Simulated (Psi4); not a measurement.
Run report: C$_{2}$H$_{3}$Al, single-point calculation

The run: single-point calculation of C$_{2}$H$_{3}$Al, SMILES C#[C][AlH2]. Method and program: CAM-B3LYP/def2-SVP, RKS (Psi4 1.11).

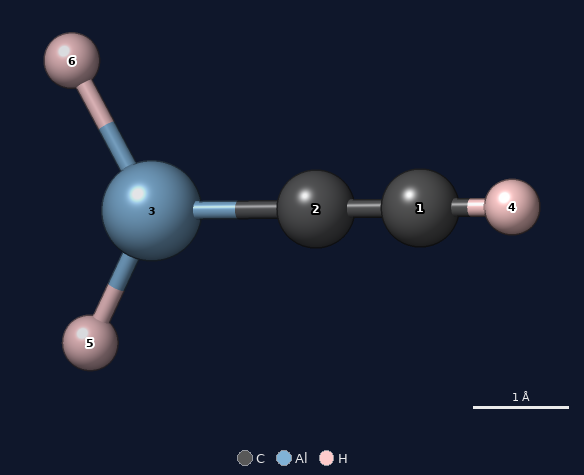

Fig. 1: The input geometry (ball-and-stick view, seen at a tilt; atoms are numbered from 1 in the order of the input). Sticks mark near contacts. Bond lengths as drawn: Al–C 1.91 Å, Al–H 1.58 to 1.82 Å, C–C 1.21 Å and C–H 1.07 Å.

### Summary

```csv
quantity,value
outcome,converged
total energy,−320.174208 hartree
basis functions,61
HOMO,−9.24 eV
LUMO,−0.93 eV
dipole moment,0.94 D
hardware,"1 thread of Intel Xeon @ 2.50GHz (Skylake/Cascade Lake), 176 GiB of memory available, shared host"
wall time,7.5 s
peak memory,0.42 GiB
```

### The input (c2h3al.py)
```python
import psi4

psi4.set_memory(1600000000)
psi4.set_num_threads(1)
psi4.set_output_file('run.log', False)

with open('c2h3al.xyz') as f:
    atoms = ''.join(f.readlines()[2:])
molecule = psi4.geometry('0 1\n' + atoms + 'symmetry c1')

psi4.set_options({
    'basis': 'def2-SVP',
})

E = psi4.energy('CAM-B3LYP')
print('E =', round(E, 9))
for k, v in sorted(psi4.core.scalar_variables().items()):
    print(f'{k:45s} {v:18.10f}')
```

### File c2h3al.xyz
```
6
C2H3Al
C     -0.773571    -1.737767    -0.511994
C     -0.246871    -0.664367    -0.320094
Al     0.584029     1.024033    -0.018894
H     -1.237771    -2.683267    -0.681294
H      1.375929     1.704533    -1.204394
H      0.436600     1.792000     1.621000
```

Run as:
```bash
python c2h3al.py
```

### What the program printed
```
:00:05:39,67 INFO     [psi4.driver.driver:534] Return energy(): -320.17420805464985

    h
    h
    h

    -----------------------------------------------------------------------

    Memory:     1.5 GiB
    Threads:    1
                ecpint, einsums, f̶o̶r̶t̶e̶, gauxc, gcp, g̶d̶m̶a̶, geometric, g̶p̶u̶_̶d̶f̶c̶c̶,
                i̶n̶t̶e̶g̶r̶a̶t̶o̶r̶x̶x̶, i̶p̶i̶, libefp, m̶d̶i̶, m̶p̶2̶d̶, m̶r̶c̶c̶, ooo,
                o̶p̶e̶n̶f̶e̶r̶m̶i̶o̶n̶p̶s̶i̶4̶, pcmsolver, p̶s̶i̶4̶f̶o̶c̶k̶c̶i̶, p̶s̶i̶x̶a̶s̶,
                p̶y̶e̶i̶n̶s̶u̶m̶s̶, r̶e̶s̶p̶, s̶i̶m̶i̶n̶t̶, s̶n̶s̶m̶p̶2̶,
                v̶2̶r̶d̶m̶_̶c̶a̶s̶s̶c̶f̶

   => Loading Basis Set <=

    Name: DEF2-SVP
    Role: ORBITAL
    Keyword: BASIS

         ---------------------------------------------------------
                                   SCF
                              RKS Reference
                        1 Threads,   1525 MiB Core
         ---------------------------------------------------------

  ==> Geometry <==

    Molecular point group: c1
    Full point group: C1

    Geometry (in Angstrom), charge = 0, multiplicity = 1:

       Center              X                  Y                   Z               Mass
    ------------   -----------------  -----------------  -----------------  -----------------
         C           -0.849340862670    -1.730804825628    -0.312723531234    12.000000000000
         C           -0.322640862670    -0.657404825628    -0.120823531234    12.000000000000
         AL           0.508259137330     1.030995174372     0.180376468766    26.981538530000
         H           -1.313540862670    -2.676304825628    -0.482023531234     1.007825032230
         H            1.300159137330     1.711495174372    -1.005123531234     1.007825032230
         H            0.360830137330     1.798962174372     1.820270468766     1.007825032230

  Running in c1 symmetry.

  Rotational constants: A =      3.76132  B =      0.15899  C =      0.15254 [cm^-1]
  Rotational constants: A = 112761.43245  B =   4766.25219  C =   4572.96062 [MHz]
  Nuclear repulsion =   68.727574988122171

  Charge       = 0
  Multiplicity = 1
  Electrons    = 28
  Nalpha       = 14
  Nbeta        = 14

  ==> Algorithm <==

  SCF Algorithm Type is DF.
  DIIS enabled.
  MOM disabled.
  Fractional occupation disabled.
  Guess Type is SAD.
  Energy threshold   = 1.00e-06
  Density threshold  = 1.00e-06
  Integral threshold = 1.00e-12

  ==> Primary Basis <==

  Basis Set: DEF2-SVP
    Blend: DEF2-SVP
    Number of shells: 29
    Number of basis functions: 61
    Number of Cartesian functions: 64
    Spherical Harmonics?: true
    Max angular momentum: 2

  ==> DFT Potential <==

   => LibXC <=

    Version 7.1.2

   => Composite Functional: CAM-B3LYP <=

    CAM-B3LYP Hyb-GGA Exchange-Correlation Functional

    Deriv               =              1
    GGA                 =           TRUE
    Meta                =          FALSE

    Exchange Hybrid     =           TRUE
    MP2 Hybrid          =          FALSE

   => Exchange Functionals <=

    0.3500         Becke 88 [omega = 0.3300]
    0.4600   Short-range recipe for B88 functional - erf [omega = 0.3300]

   => Exact (HF) Exchange <=

    0.4600            HF,LR [omega = 0.3300]
    0.1900               HF

   => Correlation Functionals <=

    0.1900   Vosko, Wilk & Nusair (VWN5)
    0.8100   Lee, Yang & Parr

   => LibXC Density Thresholds  <==

    XC_HYB_GGA_XC_CAM_B3LYP:  1.00E-14

   => Molecular Quadrature <=

    Radial Scheme          =       TREUTLER
    Pruning Scheme         =           NONE
    Nuclear Scheme         =       TREUTLER

    Blocking Scheme        =         OCTREE
    BS radius alpha        =              1
    Pruning alpha          =              1
    Radial Points          =             75
    Spherical Points       =            302
    Total Points           =         131167
    Total Blocks           =           1037
    Max Points             =            256
    Max Functions          =             60
    Weights Tolerance      =       1.00E-15

   => Loading Basis Set <=

    Name: (DEF2-SVP AUX)
    Role: JKFIT
    Keyword: DF_BASIS_SCF

  ==> Integral Setup <==

  DFHelper Memory: AOs need 0.029 GiB; user supplied 0.932 GiB.
  SCF_SUBTYPE=INCORE selected. In-core MEM_DF algorithm will be used.
  Using in-core AOs.

  ==> MemDFJK: Density-Fitted J/K Matrices <==

    J tasked:                   Yes
    K tasked:                   Yes
    wK tasked:                  Yes
    Omega:                3.300E-01
    Memory [MiB]:               954
    Algorithm:                 Core
    Schwarz Cutoff:           1E-12
    Mask sparsity (%):       2.1500
    Fitting Condition:        1E-10

   => Auxiliary Basis Set <=

  Basis Set: (DEF2-SVP AUX)
    Blend: DEF2-UNIVERSAL-JKFIT
    Number of shells: 106
    Number of basis functions: 332
    Number of Cartesian functions: 393
    Spherical Harmonics?: true
    Max angular momentum: 4

  Cached 100.0% of DFT collocation blocks in 0.185 [GiB].

  Minimum eigenvalue in the overlap matrix is 8.2689269335E-04.
  Reciprocal condition number of the overlap matrix is 1.9534116174E-04.
    Using symmetric orthogonalization.

  ==> Pre-Iterations <==

  SCF Guess: Superposition of Atomic Densities via on-the-fly atomic UHF (no occupation information).

   -------------------------
    Irrep   Nso     Nmo
   -------------------------
     A         61      61
   -------------------------
    Total      61      61
   -------------------------

  ==> Iterations <==

                           Total Energy        Delta E     RMS |[F,P]|

   @DF-RKS iter SAD:  -319.20063274465195   -3.19201e+02   0.00000e+00
   @DF-RKS iter   1:  -320.04387715134663   -8.43244e-01   7.57443e-03 ADIIS/DIIS
   @DF-RKS iter   2:  -320.07365927901799   -2.97821e-02   6.73223e-03 ADIIS/DIIS
   @DF-RKS iter   3:  -320.16987764597081   -9.62184e-02   1.49739e-03 ADIIS/DIIS
   @DF-RKS iter   4:  -320.17390927111455   -4.03163e-03   3.80639e-04 ADIIS/DIIS
   @DF-RKS iter   5:  -320.17420622649394   -2.96955e-04   1.62024e-05 DIIS
   @DF-RKS iter   6:  -320.17420798893045   -1.76244e-06   3.18634e-06 DIIS
   @DF-RKS iter   7:  -320.17420805464985   -6.57194e-08   4.52817e-07 DIIS
  Energy and wave function converged.

  ==> Post-Iterations <==

   Electrons on quadrature grid:
      Ntotal   =   28.0000029475 ; deviation = 2.948e-06

    Orbital Energies [Eh]
    ---------------------

    Doubly Occupied:

       1A    -56.131676     2A    -10.272582     3A    -10.243573
       4A     -4.233587     5A     -2.794604     6A     -2.786407
       7A     -2.785560     8A     -0.816595     9A     -0.615609
      10A     -0.518806    11A     -0.409516    12A     -0.371615
      13A     -0.358375    14A     -0.339401

    Virtual:

      15A     -0.034095    16A      0.051808    17A      0.072872
      18A      0.090819    19A      0.103354    20A      0.129440
      21A      0.143328    22A      0.199622    23A      0.318922
      24A      0.329772    25A      0.358450    26A      0.363090
      27A      0.465984    28A      0.504955    29A      0.536119
      30A      0.539944    31A      0.576176    32A      0.585456
      33A      0.589463    34A      0.683722    35A      0.695907
      36A      0.737855    37A      0.746384    38A      0.786861
      39A      0.879046    40A      0.993189    41A      1.092004
      42A      1.300034    43A      1.387935    44A      1.402947
      45A      1.569173    46A      1.600602    47A      1.606382
      48A      1.613946    49A      1.637275    50A      1.679986
      51A      1.888908    52A      1.899402    53A      1.946497
      54A      2.010862    55A      2.019831    56A      2.131352
      57A      2.165825    58A      2.746737    59A      2.780299
      60A      2.796689    61A      3.699378

    Final Occupation by Irrep:
              A
    DOCC [    14 ]
    NA   [    14 ]
    NB   [    14 ]

  @DF-RKS Final Energy:  -320.17420805464985

   => Energetics <=

    Nuclear Repulsion Energy =             68.7275749881221714
    One-Electron Energy =                -576.8764586511699690
    Two-Electron Energy =                 210.6135794222313109
    DFT Exchange-Correlation Energy =     -22.6389038138334122
    Empirical Dispersion Energy =           0.0000000000000000
    VV10 Nonlocal Energy =                  0.0000000000000000
    Total Energy =                       -320.1742080546498528

Computation Completed

Properties will be evaluated at   0.000000,   0.000000,   0.000000 [a0]

Properties computed using the SCF density matrix

 Multipole Moments:

 ------------------------------------------------------------------------------------
     Multipole            Electronic (a.u.)      Nuclear  (a.u.)        Total (a.u.)
 ------------------------------------------------------------------------------------

 L = 1.  Multiply by 2.5417464519 to convert [e a0] to [Debye]
 Dipole X            :          0.0509195           -0.1456472           -0.0947277
 Dipole Y            :         -0.1226058           -0.1741725           -0.2967783
 Dipole Z            :         -0.3435575            0.1450084           -0.1985491
 Magnitude           :                                                    0.3694218

 ------------------------------------------------------------------------------------

	total time  =          6 seconds =       0.10 minutes
```

### Standard output
```
E = -320.174208055
CURRENT ENERGY                                   -320.1742080546
CURRENT REFERENCE ENERGY                         -320.1742080546
DD SOLVATION ENERGY                                 0.0000000000
DFT FUNCTIONAL TOTAL ENERGY                      -320.1742080546
DFT TOTAL ENERGY                                 -320.1742080546
DFT VV10 ENERGY                                     0.0000000000
DFT XC ENERGY                                     -22.6389038138
GRID ELECTRONS ALPHA                               14.0000014738
GRID ELECTRONS BETA                                14.0000014738
GRID ELECTRONS TOTAL                               28.0000029475
NUCLEAR REPULSION ENERGY                           68.7275749881
ONE-ELECTRON ENERGY                              -576.8764586512
PCM POLARIZATION ENERGY                             0.0000000000
PE ENERGY                                           0.0000000000
SCF ITERATION ENERGY                             -320.1742080546
SCF ITERATIONS                                      7.0000000000
SCF TOTAL ENERGY                                 -320.1742080546
TWO-ELECTRON ENERGY                               210.6135794222
XC GRID RADIAL POINTS                              75.0000000000
XC GRID SPHERICAL POINTS                          302.0000000000
XC GRID TOTAL POINTS                           131167.0000000000
```

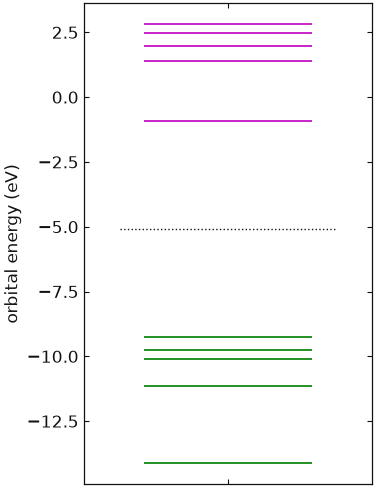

Fig. 2: Orbital energies near the frontier; the dotted line parts filled from empty levels, and levels within 0.02 eV of each other stand side by side. Highest filled −9.24 eV, lowest empty −0.93 eV, 8.31 eV apart.
